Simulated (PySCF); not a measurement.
**C$_{3}$H$_{6}$N$_{2}$O$_{2}$Si (SMILES C[SiH2]Oc1ncno1): density, localisation and related maps**

The calculation's input:

```
{"job": {"kind": "nmr", "xc": "PBE0", "basis": "pcSseg-1"}, "charge": 0, "multiplicity": 1}
C      2.039536     0.452524    -0.691420
Si     1.446646    -0.363879     0.910504
O      0.016895    -1.197449     0.631833
C     -1.074462    -0.641840     0.239467
N     -1.289726     0.620395     0.000362
C     -2.594191     0.623125    -0.369115
N     -3.146468    -0.547293    -0.362802
O     -2.154873    -1.402226     0.038328
H      1.319930     1.193990    -1.031999
H      2.159569    -0.279732    -1.487606
H      2.994058     0.951522    -0.557062
H      2.209964    -1.531689     1.330944
H      1.195146     0.609935     1.969544
H     -3.122703     1.512143    -0.643144
```

Command:

```sh
OMP_NUM_THREADS=1 python probes_run.py task.json out
```

Geometry: GFN2-xTB.

Method: PySCF 2.14.0, PBE0/pcSseg-1, SCF density, gas phase, non-relativistic.

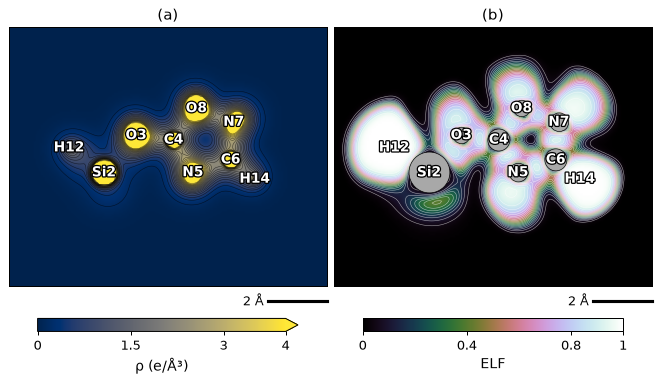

Figure 1. (a) electron density; (b) ELF on the plane of atoms C4, O8 and N7. Grey discs cover the atomic cores in the ELF map.

Question: What does the map show?

Answer: Atoms in the plane: Si, O, C, N and H.
C–O (1.29 Å): the density is about 2.7 e/Å³ at the midpoint; the ELF peaks at about 0.90 between the atoms: a short, strongly polar bond.
C–N (1.29 Å): ρ at the midpoint is about 2.7 e/Å³; the ELF peaks at about 0.90 between the atoms; localised, covalent bonding.
N–O (1.37 Å): ρ at the midpoint is about 2.4 e/Å³; the ELF peaks at about 0.85 between the atoms: a covalent bond.
Si–O (1.68 Å): ρ is about 1 e/Å³ halfway; the ELF peaks at about 0.90 between the atoms: a shared but strongly polarised pair.
C–H (1.07 Å): the density is about 2.1 e/Å³ at the midpoint; the ELF climbs to about 1 towards the hydrogen, as it does in any bond to H: an ordinary covalent bond to hydrogen.
The ELF also peaks beside N5, O3, N7 and O8, away from the bonds: lone-pair regions.

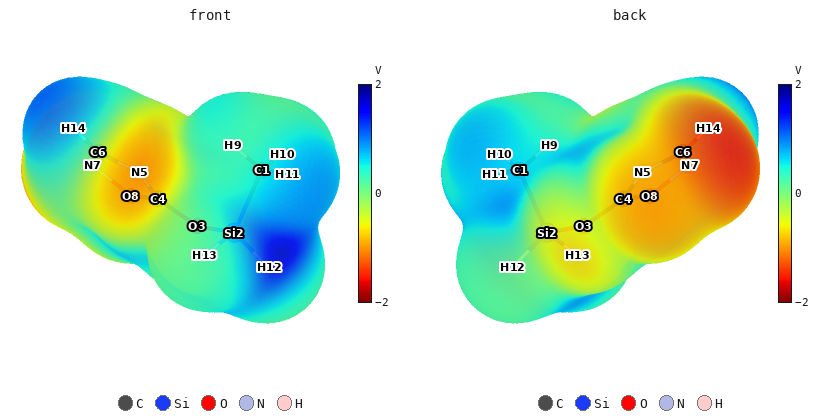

Figure 2. The electrostatic potential painted on the density surface at 0.001 e/bohr³, seen from the front and from behind; red is negative and blue positive.

Question: Describe the electrostatic potential map.

Answer: The most negative region (about −1.5 V, or −35 kcal/mol for a unit charge) lies over N7, the most positive (about +1.6 V, or +37 kcal/mol for a unit charge) over Si2. N7 is a likely acceptor of a hydrogen bond.

Time and hardware: the PBE0/pcSseg-1 NMR shielding run behind this (14 atoms in its input) needed 1.8 min (wall time) on one thread of Intel Xeon at 2.5 GHz, with a peak memory of 0.86 GiB. The host was shared with other jobs, which can slow a run.
